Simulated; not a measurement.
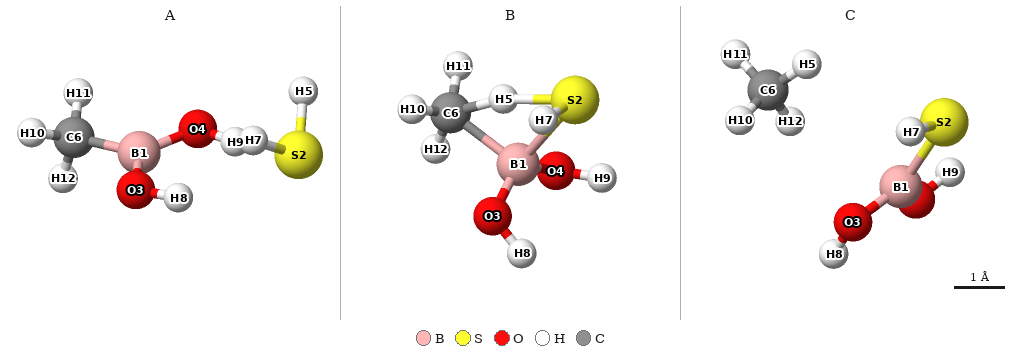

Three geometries of CH7BO2S: a saddle point and the two relaxed ends that it joins, in shuffled order. Style: ball-and-stick. Shown from a free direction. Sticks join atoms that are closer than about 1.2 times the sum of their covalent radii (a little more with hydrogen).

Stationary points at PBE0-D4/def2-TZVP, single-point energies with CCSD(T)/CBS, wB97M-V, RPA@PBE, CAM-B3LYP-D4 (def2-TZVPP where no basis is named). The energies are electronic, without zero-point or thermal terms, and both ends are the relaxed geometries reached downhill from the saddle, with any fragments still in contact. CCSD(T)/CBS stands for a frozen-core estimate: MP2 correlation extrapolated from def2-TZVPP and def2-QZVPP, CCSD(T) minus MP2 from the smaller set.

### Identify the saddle point and describe the reaction.

Frame B is the saddle point. Counted by bonded pieces, C holds BH₃SO₂ + CH₄ and A holds CH₅BO₂ + H₂S. From C over the saddle to A, bonds form: B1–C6 (3.53 → 1.77 → 1.57 Å), S2–H5 (3.41 → 1.70 → 1.34 Å). Bonds break: B1–S2 (1.83 → 2.19 → 4.07 Å), H5–C6 (1.09 → 1.38 → 5.55 Å). The saddle has one imaginary mode, 1031i cm⁻¹. The end A keeps a soft imaginary mode of 51i cm⁻¹, so it isn't quite a minimum. With CCSD(T)/CBS the barrier is 61.0 kcal/mol from C and 47.7 kcal/mol from A, and A lies 13.3 kcal/mol above C.

| level | barrier from C (kcal/mol) | barrier from A (kcal/mol) | A less C (kcal/mol) |
| --- | --- | --- | --- |
| CCSD(T)/CBS | 61.0 | 47.7 | 13.3 |
| wB97M-V | 59.9 | 47.0 | 13.0 |
| RPA@PBE | 61.6 | 48.9 | 12.7 |
| CAM-B3LYP-D4 | 62.2 | 49.5 | 12.8 |

Against CCSD(T)/CBS, RPA@PBE comes closest on the barrier from C (+0.7 kcal/mol) and CAM-B3LYP-D4 misses most (+1.3 kcal/mol).

Limits of the set-up: the start holds two separate molecules, 3.1 Å apart at their closest, whose relative position is a soft coordinate.

Time and hardware: 12 of the runs behind this (inputs of 12 atoms) needed 1.6 to 89 s of wall time each (median 3.9 s), on 8 threads of Arm Neoverse V2. For example: CAM-B3LYP-D4/def2-TZVPP (3 runs), 1.6 to 1.8 s each; wB97M-V/def2-TZVPP (3 runs), 4.1 to 4.7 s each; PBE0-D4/def2-TZVP vibrational analysis (3 runs), 79 to 89 s each. Launch command: `dft run in.yaml --threads 8 --pin off --events-out ev --progress --plain --max-ram 19148MiB`. Each time covers all that its run computed. The hosts were shared, so the times are rough. The program was a development build.
